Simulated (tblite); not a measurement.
# Geometry relaxation, with input and output: Ge$_{2}$H$_{4}$O

The run: geometry relaxation of Ge$_{2}$H$_{4}$O, multiplicity 3. Method and program: GFN2-xTB geometry optimisation, gas phase (tblite 0.8.0).

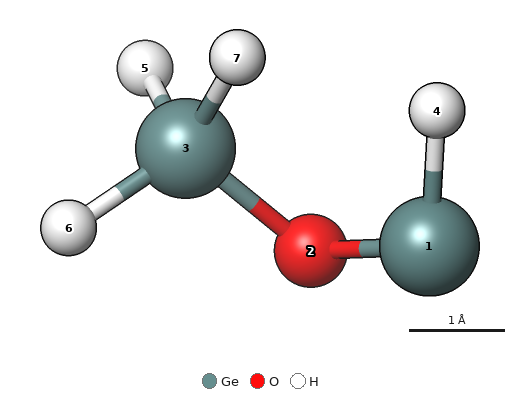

Fig. 1: The starting structure (ball-and-stick view, seen at a tilt; atoms are numbered from 1 in the order of the input). Sticks mark near contacts.

**Input**
```
{"job": {"kind": "relax", "xc": "GFN2-xTB", "basis": "xTB"}, "charge": 0, "multiplicity": 3}
Ge     2.039411    -0.145354     0.308902
O      0.719627    -1.091417    -0.414808
Ge    -0.793791    -0.209395    -0.042086
H      1.720722     1.349131     0.151512
H     -1.632082    -0.196014    -1.333841
H     -1.614568    -0.982114     1.014908
H     -0.454983     1.248255     0.318422
```

The first line tells a small driver script what to run in tblite; the rest is the geometry in Å.

Run on 1 CPU thread, shared host.

Command:
```bash
OMP_NUM_THREADS=1 python <driver script> task.json out
```

**What the program printed**
```
step      E/eV     max force
  0    -268.30229    1.466
  1    -268.37553    1.101
  2    -268.49265    0.332
  3    -268.50026    0.253
  4    -268.50831    0.248
  5    -268.51307    0.173
  6    -268.51561    0.164
  7    -268.51704    0.118
  8    -268.51781    0.072
  9    -268.51839    0.069
 10    -268.51902    0.102
 11    -268.51983    0.131
 12    -268.52069    0.111
 13    -268.52135    0.071
 14    -268.52181    0.069
 15    -268.52225    0.066
 16    -268.52282    0.086
 17    -268.52336    0.086
 18    -268.52383    0.068
 19    -268.52432    0.068
 20    -268.52503    0.106
 21    -268.52589    0.109
 22    -268.52651    0.069
 23    -268.52683    0.055
 24    -268.52710    0.060
 25    -268.52755    0.108
 26    -268.52834    0.147
 27    -268.52933    0.141
 28    -268.53013    0.080
 29    -268.53054    0.052
 30    -268.53079    0.063
 31    -268.53118    0.067
 32    -268.53197    0.087
 33    -268.53315    0.094
 34    -268.53406    0.079
 35    -268.53520    0.074
 36    -268.53685    0.105
 37    -268.53855    0.165
 38    -268.54037    0.131
 39    -268.54303    0.137
 40    -268.54544    0.140
 41    -268.54953    0.223
 42    -268.55305    0.300
 43    -268.55742    0.251
 44    -268.56103    0.113
 45    -268.56213    0.161
 46    -268.56411    0.128
 47    -268.56526    0.113
 48    -268.57001    0.142
 49    -268.57564    0.184
 50    -268.58510    0.204
 51    -268.59299    0.271
 52    -268.59816    0.262
 53    -268.60230    0.260
 54    -268.60823    0.230
 55    -268.62873    0.365
 56    -268.64169    0.337
 57    -268.65508    0.376
 58    -268.67541    0.325
 59    -268.69438    0.282
 60    -268.71201    0.233
 61    -268.70159    0.507
 62    -268.72294    0.257
 63    -268.72775    0.129
 64    -268.73650    0.105
 65    -268.73771    0.095
 66    -268.73872    0.103
 67    -268.73947    0.094
 68    -268.73997    0.074
 69    -268.74025    0.048
 70    -268.74049    0.032
 71    -268.74068    0.034
 72    -268.74086    0.043
 73    -268.74115    0.056
 74    -268.74174    0.077
 75    -268.74285    0.086
 76    -268.74419    0.077
 77    -268.74490    0.062
 78    -268.74543    0.054
 79    -268.74575    0.055
 80    -268.74620    0.061
 81    -268.74651    0.030
 82    -268.74658    0.010
 83    -268.74664    0.009
 84    -268.74666    0.009
 85    -268.74669    0.008
```

**Trajectory as extended XYZ (Å, eV, eV/Å), 30 frames, from step=0 to step=85**
```
7
Properties=species:S:1:pos:R:3:forces:R:3 step=0 energy=-268.30229
Ge    2.0394   -0.1454    0.3089    1.2530  -0.4270   0.6280
O     0.7196   -1.0914   -0.4148   -1.4050   0.1340  -0.3170
Ge   -0.7938   -0.2094   -0.0421   -0.3750  -0.4630  -0.1310
H     1.7207    1.3491    0.1515   -0.1620   0.7500  -0.1340
H    -1.6321   -0.1960   -1.3338    0.3270  -0.0330   0.1760
H    -1.6146   -0.9821    1.0149    0.4780   0.3340  -0.2000
H    -0.4550    1.2483    0.3184   -0.1160  -0.2960  -0.0230
7
Properties=species:S:1:pos:R:3:forces:R:3 step=3 energy=-268.50026
Ge    2.1249   -0.1852    0.3494    0.0360  -0.2480  -0.0390
O     0.6250   -1.0711   -0.4318    0.1610   0.1350   0.0440
Ge   -0.8195   -0.2360   -0.0538   -0.0750   0.1720  -0.0250
H     1.7079    1.4039    0.1425   -0.0500   0.1210   0.0130
H    -1.6084   -0.1983   -1.3254   -0.0210   0.0100  -0.1760
H    -1.5796   -0.9578    1.0065    0.0130   0.0150   0.2030
H    -0.4659    1.2176    0.3156   -0.0650  -0.2050  -0.0200
7
Properties=species:S:1:pos:R:3:forces:R:3 step=6 energy=-268.51561
Ge    2.1428   -0.2195    0.3509   -0.0360  -0.0080  -0.0550
O     0.6269   -1.0512   -0.4295    0.0390   0.0560   0.0150
Ge   -0.8337   -0.2284   -0.0591   -0.0350  -0.1560  -0.0350
H     1.7008    1.4261    0.1434    0.0200  -0.0360   0.0480
H    -1.6068   -0.1979   -1.3452   -0.0070  -0.0140  -0.0750
H    -1.5711   -0.9501    1.0279    0.0240   0.0540   0.0590
H    -0.4746    1.1941    0.3145   -0.0050   0.1040   0.0440
7
Properties=species:S:1:pos:R:3:forces:R:3 step=9 energy=-268.51839
Ge    2.1425   -0.2256    0.3452    0.0350   0.0520  -0.0120
O     0.6320   -1.0431   -0.4283   -0.0470  -0.0260  -0.0390
Ge   -0.8388   -0.2369   -0.0636    0.0010   0.0460  -0.0150
H     1.7016    1.4253    0.1492    0.0180  -0.0450   0.0490
H    -1.6073   -0.1998   -1.3569    0.0160  -0.0330  -0.0110
H    -1.5678   -0.9440    1.0394    0.0170   0.0300   0.0300
H    -0.4779    1.1971    0.3179   -0.0410  -0.0230  -0.0020
7
Properties=species:S:1:pos:R:3:forces:R:3 step=12 energy=-268.52069
Ge    2.1480   -0.2191    0.3363   -0.0240  -0.0230  -0.0370
O     0.6268   -1.0410   -0.4352    0.0460  -0.0060  -0.0080
Ge   -0.8434   -0.2397   -0.0704    0.0010   0.1010   0.0480
H     1.7069    1.4140    0.1658    0.0050  -0.0040   0.0410
H    -1.6042   -0.2091   -1.3689    0.0020  -0.0310   0.0250
H    -1.5605   -0.9307    1.0543    0.0120   0.0200  -0.0260
H    -0.4894    1.1987    0.3211   -0.0420  -0.0580  -0.0420
7
Properties=species:S:1:pos:R:3:forces:R:3 step=15 energy=-268.52225
Ge    2.1476   -0.2179    0.3257   -0.0150  -0.0450  -0.0220
O     0.6282   -1.0391   -0.4400   -0.0170   0.0440   0.0100
Ge   -0.8451   -0.2325   -0.0705    0.0160  -0.0610  -0.0140
H     1.7114    1.4060    0.1817    0.0120   0.0200   0.0310
H    -1.6019   -0.2189   -1.3726    0.0030  -0.0250   0.0520
H    -1.5547   -0.9202    1.0604    0.0080   0.0060  -0.0340
H    -0.5013    1.1957    0.3184   -0.0080   0.0610  -0.0230
7
Properties=species:S:1:pos:R:3:forces:R:3 step=18 energy=-268.52383
Ge    2.1463   -0.2247    0.3104    0.0550  -0.0080   0.0230
O     0.6276   -1.0307   -0.4449   -0.0140  -0.0210  -0.0330
Ge   -0.8449   -0.2311   -0.0719    0.0010   0.0160  -0.0090
H     1.7186    1.4012    0.2056    0.0150   0.0190   0.0230
H    -1.5995   -0.2350   -1.3684   -0.0390  -0.0190  -0.0110
H    -1.5470   -0.9078    1.0620   -0.0250  -0.0490   0.0330
H    -0.5168    1.2012    0.3101    0.0070   0.0620  -0.0260
7
Properties=species:S:1:pos:R:3:forces:R:3 step=21 energy=-268.52589
Ge    2.1581   -0.2381    0.2931    0.0110   0.0150   0.0190
O     0.6223   -1.0211   -0.4594    0.0570  -0.0220  -0.0160
Ge   -0.8465   -0.2273   -0.0754   -0.0310   0.0830   0.0630
H     1.7324    1.3992    0.2466    0.0190  -0.0060   0.0160
H    -1.6043   -0.2631   -1.3663   -0.0710  -0.0010  -0.0420
H    -1.5387   -0.8979    1.0722    0.0010  -0.0290   0.0090
H    -0.5389    1.2212    0.2922    0.0130  -0.0400  -0.0480
7
Properties=species:S:1:pos:R:3:forces:R:3 step=24 energy=-268.52710
Ge    2.1634   -0.2433    0.2872   -0.0160   0.0210   0.0190
O     0.6242   -1.0171   -0.4671   -0.0190   0.0470   0.0190
Ge   -0.8482   -0.2195   -0.0731   -0.0120  -0.0450  -0.0370
H     1.7421    1.3981    0.2682    0.0290  -0.0160   0.0090
H    -1.6146   -0.2769   -1.3649   -0.0290   0.0110   0.0230
H    -1.5357   -0.8985    1.0757    0.0270   0.0040  -0.0070
H    -0.5469    1.2304    0.2769    0.0200  -0.0220  -0.0250
7
Properties=species:S:1:pos:R:3:forces:R:3 step=27 energy=-268.52933
Ge    2.1677   -0.2436    0.2812   -0.0160  -0.0020   0.0330
O     0.6260   -0.9950   -0.4770   -0.0560   0.0250  -0.0130
Ge   -0.8587   -0.2152   -0.0783    0.0200  -0.0830  -0.1120
H     1.7719    1.3874    0.3152    0.0280   0.0130  -0.0040
H    -1.6468   -0.3004   -1.3598    0.0190   0.0020   0.0620
H    -1.5187   -0.8958    1.0831    0.0160   0.0150   0.0130
H    -0.5570    1.2357    0.2386   -0.0100   0.0300   0.0200
7
Properties=species:S:1:pos:R:3:forces:R:3 step=30 energy=-268.53079
Ge    2.1756   -0.2518    0.2632   -0.0300  -0.0120   0.0370
O     0.6212   -0.9676   -0.4985    0.0340  -0.0260  -0.0460
Ge   -0.8690   -0.2127   -0.0923    0.0070   0.0210   0.0160
H     1.8100    1.3743    0.3866    0.0260   0.0170  -0.0150
H    -1.6730   -0.3418   -1.3525   -0.0170  -0.0040  -0.0060
H    -1.4929   -0.8776    1.0990    0.0130   0.0150  -0.0010
H    -0.5876    1.2502    0.1975   -0.0320  -0.0120   0.0150
7
Properties=species:S:1:pos:R:3:forces:R:3 step=33 energy=-268.53315
Ge    2.1776   -0.2737    0.2376   -0.0210  -0.0060   0.0520
O     0.6203   -0.9097   -0.5702    0.0170   0.0490  -0.0240
Ge   -0.8877   -0.2000   -0.1239   -0.0130   0.0050   0.0930
H     1.9168    1.3478    0.5540    0.0240  -0.0310  -0.0470
H    -1.7435   -0.4443   -1.3279   -0.0090  -0.0070  -0.0360
H    -1.4236   -0.8272    1.1319    0.0280   0.0000  -0.0320
H    -0.6756    1.2803    0.1016   -0.0250  -0.0110  -0.0070
7
Properties=species:S:1:pos:R:3:forces:R:3 step=36 energy=-268.53685
Ge    2.1539   -0.2854    0.2874   -0.0360  -0.0210   0.0310
O     0.6299   -0.8780   -0.6108   -0.0240   0.0760   0.0070
Ge   -0.8955   -0.2056   -0.1375    0.0330   0.0290  -0.0260
H     1.9786    1.3532    0.5748    0.0170  -0.0520  -0.0600
H    -1.7951   -0.4630   -1.3091    0.0510  -0.0380  -0.0320
H    -1.3852   -0.8199    1.1320   -0.0090  -0.0790   0.0690
H    -0.7023    1.2719    0.0661   -0.0310   0.0840   0.0100
7
Properties=species:S:1:pos:R:3:forces:R:3 step=39 energy=-268.54303
Ge    2.1113   -0.2898    0.3707   -0.0210   0.0060   0.0130
O     0.6472   -0.8855   -0.6157   -0.0830   0.0780   0.0480
Ge   -0.8798   -0.2148   -0.1286   -0.0720   0.0750  -0.0330
H     1.9716    1.3720    0.4550    0.0280  -0.0620  -0.0420
H    -1.7831   -0.4160   -1.3221    0.1180  -0.0390   0.0590
H    -1.3978   -0.8560    1.1249    0.0460  -0.0600  -0.0370
H    -0.6851    1.2633    0.1189   -0.0160   0.0040  -0.0080
7
Properties=species:S:1:pos:R:3:forces:R:3 step=42 energy=-268.55305
Ge    2.0400   -0.3123    0.4436    0.0570  -0.0520   0.0000
O     0.6487   -0.8033   -0.6812   -0.0010   0.1100   0.1230
Ge   -0.8864   -0.1834   -0.1413   -0.2180  -0.1590   0.1310
H     2.0842    1.3300    0.4660    0.0250  -0.0070  -0.0480
H    -1.8016   -0.4880   -1.2994    0.0380   0.0120   0.0120
H    -1.3309   -0.8717    1.1362    0.1030   0.0960  -0.2250
H    -0.7696    1.3018    0.0790   -0.0050   0.0010   0.0080
7
Properties=species:S:1:pos:R:3:forces:R:3 step=45 energy=-268.56213
Ge    2.0328   -0.3247    0.4511    0.1400  -0.0460   0.0660
O     0.6406   -0.7353   -0.6690    0.0010  -0.0200  -0.0040
Ge   -0.9252   -0.1809   -0.1410    0.0650   0.0430  -0.0620
H     2.1255    1.2999    0.4807    0.0460   0.0290  -0.0420
H    -1.8039   -0.5191   -1.3043   -0.0700  -0.0140  -0.0300
H    -1.2888   -0.8708    1.1331   -0.0640  -0.0090   0.0180
H    -0.7965    1.3041    0.0523   -0.1180   0.0150   0.0540
7
Properties=species:S:1:pos:R:3:forces:R:3 step=48 energy=-268.57001
Ge    2.0267   -0.3523    0.4880    0.0630   0.0630  -0.0370
O     0.6434   -0.6914   -0.6842    0.1060   0.0080   0.0940
Ge   -0.9306   -0.1738   -0.1528   -0.0440   0.0320  -0.0290
H     2.1775    1.2869    0.4662    0.0620  -0.0660  -0.0200
H    -1.8069   -0.5503   -1.3133   -0.0380   0.0170   0.0450
H    -1.2607   -0.8617    1.1372   -0.0760  -0.0220  -0.0490
H    -0.8651    1.3158    0.0619   -0.0720  -0.0330  -0.0030
7
Properties=species:S:1:pos:R:3:forces:R:3 step=51 energy=-268.59299
Ge    2.1015   -0.4119    0.5329    0.0160   0.0360  -0.0430
O     0.6584   -0.5111   -0.6051    0.1070   0.1140  -0.0890
Ge   -0.9857   -0.1424   -0.1953   -0.0610   0.0020   0.1050
H     2.3465    1.1930    0.4374    0.1050  -0.0170  -0.0070
H    -1.8310   -0.6494   -1.3328    0.0880   0.0940   0.0810
H    -1.2126   -0.8503    1.0981   -0.2380  -0.0870   0.0970
H    -1.0927    1.3452    0.0678   -0.0170  -0.1410  -0.1440
7
Properties=species:S:1:pos:R:3:forces:R:3 step=54 energy=-268.60823
Ge    2.1352   -0.4167    0.5557    0.0410  -0.0310  -0.0080
O     0.6748   -0.4412   -0.5519   -0.1060   0.0940  -0.1410
Ge   -1.0012   -0.1323   -0.1911    0.0500  -0.1950   0.1120
H     2.4013    1.1631    0.3942    0.1250   0.0550  -0.0030
H    -1.8481   -0.6473   -1.3196    0.1360   0.0640  -0.0240
H    -1.2468   -0.8965    1.0702   -0.1950   0.0270   0.0960
H    -1.1310    1.3440    0.0456   -0.0510  -0.0130  -0.0320
7
Properties=species:S:1:pos:R:3:forces:R:3 step=57 energy=-268.65508
Ge    2.2989   -0.4757    0.4170   -0.2990  -0.1050  -0.2010
O     0.6683   -0.2912   -0.4931   -0.0450   0.0520   0.2870
Ge   -1.0341   -0.1484   -0.1576    0.1050   0.0250  -0.1070
H     2.4907    1.1156    0.4719    0.0980   0.1270   0.0040
H    -1.7701   -0.6915   -1.3538    0.1040  -0.0170   0.0890
H    -1.3742   -0.8691    1.1213    0.0050   0.0250  -0.0740
H    -1.2952    1.3333   -0.0027    0.0330  -0.1060   0.0020
7
Properties=species:S:1:pos:R:3:forces:R:3 step=60 energy=-268.71201
Ge    2.3303   -0.5695    0.1838    0.0350   0.0890  -0.0110
O     0.6428   -0.0425   -0.3282   -0.1840   0.0580   0.1300
Ge   -1.0680   -0.0973   -0.1285    0.1130  -0.1840  -0.0060
H     2.6184    1.0084    0.5570    0.0820  -0.0630   0.0050
H    -1.5774   -0.8101   -1.3352   -0.0970  -0.0210  -0.1280
H    -1.4535   -0.8432    1.1182    0.0340   0.0170   0.0450
H    -1.5082    1.3273   -0.0640    0.0170   0.1030  -0.0350
7
Properties=species:S:1:pos:R:3:forces:R:3 step=63 energy=-268.72775
Ge    2.3196   -0.5637    0.1102    0.0370   0.0960   0.0080
O     0.6239    0.0300   -0.2900   -0.0690   0.0250   0.0600
Ge   -1.0803   -0.0941   -0.1355    0.0310  -0.1110   0.0570
H     2.6759    0.9562    0.6327    0.0600  -0.0690  -0.0130
H    -1.5593   -0.8575   -1.3289   -0.0600   0.0030  -0.0930
H    -1.4441   -0.8239    1.1294    0.0000   0.0270   0.0160
H    -1.5514    1.3262   -0.1148    0.0010   0.0290  -0.0360
7
Properties=species:S:1:pos:R:3:forces:R:3 step=66 energy=-268.73872
Ge    2.3090   -0.5216    0.0081   -0.0090   0.0300   0.0020
O     0.5997    0.1314   -0.2220    0.0230  -0.0800  -0.0060
Ge   -1.0942   -0.1040   -0.1341   -0.0550   0.0870   0.0090
H     2.7733    0.8632    0.7169    0.0480   0.0070  -0.0010
H    -1.5312   -0.9003   -1.3318    0.0240   0.0060   0.0050
H    -1.4606   -0.8001    1.1472   -0.0100  -0.0180  -0.0040
H    -1.6117    1.3045   -0.1814   -0.0210  -0.0320  -0.0050
7
Properties=species:S:1:pos:R:3:forces:R:3 step=69 energy=-268.74025
Ge    2.3114   -0.5097   -0.0030   -0.0040  -0.0050  -0.0030
O     0.5998    0.1322   -0.2243   -0.0200  -0.0210   0.0140
Ge   -1.0973   -0.0975   -0.1324   -0.0290  -0.0330  -0.0180
H     2.8012    0.8504    0.7323    0.0280   0.0200  -0.0010
H    -1.5266   -0.9070   -1.3246    0.0210   0.0130   0.0030
H    -1.4697   -0.7941    1.1469    0.0050  -0.0090   0.0090
H    -1.6345    1.2987   -0.1918   -0.0010   0.0360  -0.0040
7
Properties=species:S:1:pos:R:3:forces:R:3 step=72 energy=-268.74086
Ge    2.3075   -0.5064   -0.0123   -0.0130  -0.0090  -0.0040
O     0.5935    0.1370   -0.2108   -0.0110  -0.0110   0.0210
Ge   -1.1047   -0.0970   -0.1299    0.0230   0.0170   0.0190
H     2.8159    0.8440    0.7269    0.0210   0.0230  -0.0010
H    -1.5080   -0.9068   -1.3258   -0.0200  -0.0130  -0.0360
H    -1.4773   -0.7992    1.1470   -0.0050   0.0010  -0.0010
H    -1.6425    1.3014   -0.1921    0.0040  -0.0070   0.0010
7
Properties=species:S:1:pos:R:3:forces:R:3 step=75 energy=-268.74285
Ge    2.3107   -0.5123   -0.0088   -0.0110  -0.0250   0.0000
O     0.5847    0.1189   -0.1244    0.0000  -0.0080  -0.0020
Ge   -1.1140   -0.1039   -0.1171    0.0280   0.0790   0.0170
H     2.8392    0.8718    0.6395    0.0280   0.0350   0.0080
H    -1.4760   -0.8670   -1.3572   -0.0320  -0.0230  -0.0200
H    -1.5264   -0.8407    1.1281   -0.0190   0.0020  -0.0190
H    -1.6338    1.3062   -0.1571    0.0060  -0.0610   0.0160
7
Properties=species:S:1:pos:R:3:forces:R:3 step=78 energy=-268.74543
Ge    2.3206   -0.5338    0.0543    0.0150  -0.0040   0.0110
O     0.5850    0.0731   -0.0296   -0.0430   0.0270  -0.0190
Ge   -1.1147   -0.1075   -0.1064    0.0030  -0.0270  -0.0010
H     2.8640    0.9380    0.4826    0.0120  -0.0010  -0.0040
H    -1.4671   -0.8004   -1.3936    0.0080  -0.0080   0.0000
H    -1.5827   -0.9002    1.0829   -0.0120   0.0020  -0.0030
H    -1.6207    1.3038   -0.0873    0.0160   0.0110   0.0160
7
Properties=species:S:1:pos:R:3:forces:R:3 step=81 energy=-268.74651
Ge    2.3024   -0.5454    0.1193    0.0190   0.0230   0.0040
O     0.5762    0.0899    0.0097   -0.0120   0.0030   0.0020
Ge   -1.1187   -0.1089   -0.1002   -0.0090  -0.0130  -0.0220
H     2.9044    0.9500    0.3686   -0.0050  -0.0220  -0.0040
H    -1.4456   -0.7719   -1.4104    0.0040   0.0010   0.0050
H    -1.5996   -0.9378    1.0580   -0.0030  -0.0040   0.0110
H    -1.6347    1.2973   -0.0421    0.0060   0.0110   0.0050
7
Properties=species:S:1:pos:R:3:forces:R:3 step=84 energy=-268.74666
Ge    2.3033   -0.5427    0.1224    0.0020   0.0090   0.0010
O     0.5737    0.0877    0.0211    0.0020   0.0000   0.0000
Ge   -1.1206   -0.1106   -0.0999   -0.0030  -0.0010   0.0030
H     2.9076    0.9508    0.3546   -0.0030  -0.0070  -0.0020
H    -1.4417   -0.7658   -1.4148    0.0000  -0.0040   0.0010
H    -1.6055   -0.9438    1.0551   -0.0010   0.0020  -0.0060
H    -1.6325    1.2975   -0.0354    0.0030   0.0010   0.0030
7
Properties=species:S:1:pos:R:3:forces:R:3 step=85 energy=-268.74669
Ge    2.3044   -0.5424    0.1264    0.0000   0.0060   0.0000
O     0.5733    0.0843    0.0284    0.0020   0.0010  -0.0010
Ge   -1.1209   -0.1111   -0.0994    0.0000  -0.0020   0.0060
H     2.9074    0.9536    0.3430   -0.0030  -0.0050  -0.0010
H    -1.4404   -0.7610   -1.4174    0.0010  -0.0020   0.0020
H    -1.6093   -0.9481    1.0514   -0.0020   0.0030  -0.0070
H    -1.6302    1.2978   -0.0294    0.0010   0.0000   0.0010
```

**Summary**

| quantity | value |
| --- | --- |
| outcome | converged |
| total energy | −268.7467 eV |
| wall time | 0.73 s |
| peak memory | 0.18 GiB |

Hardware: one thread of Arm Neoverse V1. The machine was shared with other jobs.
